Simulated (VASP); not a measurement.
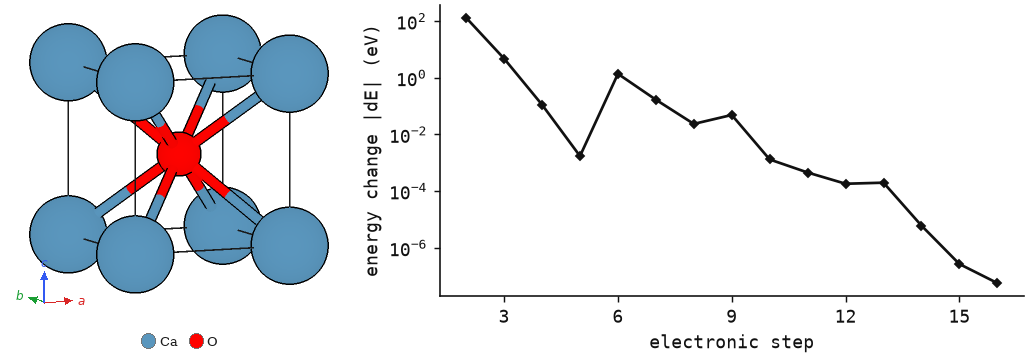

Beside the plot: the structure in its conventional cell.

The plot shows the electronic steps of a calculation: energy change |dE|.

CaO (2 atoms in the cell), run with VASP.

INCAR
```
ENCUT = 520.000000
SIGMA = 0.020000
EDIFF = 1.00e-07
GGA = PE
PREC = Accurate
IBRION = -1
ISIF = 2
ISMEAR = -1
NBANDS = 15
NELM = 120
NSW = 0
LCHARG = .FALSE.
LWAVE = .FALSE.
LREAL = .FALSE.
AMIX = 0.2
BMIX = 0.0001
LASPH = .FALSE.
```

KPOINTS
```
KPOINTS created by Atomic Simulation Environment
0
Gamma
8 8 8
0 0 0
```

POSCAR
```
Ca O
 1.0000000000000000
     2.9032089648000001    0.0000000000000000    0.0000000000000000
     0.0000000000000000    2.9032089648000001    0.0000000000000000
     0.0000000000000000    0.0000000000000000    2.9943697263000000
 Ca  O
   1   1
Cartesian
  0.0000000000000000  0.0000000000000000  0.0000000000000000
  1.4516044824000001  1.4516044824000001  1.4971848631499998
```

### Was self-consistency reached?

It converged, after 16 steps. The energy change falls unevenly and jumps up by a factor of two or more twice on the way down, most sharply at step 6 (by about 3 orders of magnitude). The jump at step 6 comes where the charge density, held fixed for the first 5 steps, starts to be updated.

### What is the energy change at the start and at the end?

It starts near 100 and ends near 6 × 10⁻⁸ eV.

Cost: the VASP run behind this (2 atoms in its input) took 8.7 s of wall time on one MPI rank of Intel Xeon 6975P-C. Launch command: `mpirun -np 1 vasp_std`. The host was shared with other jobs.
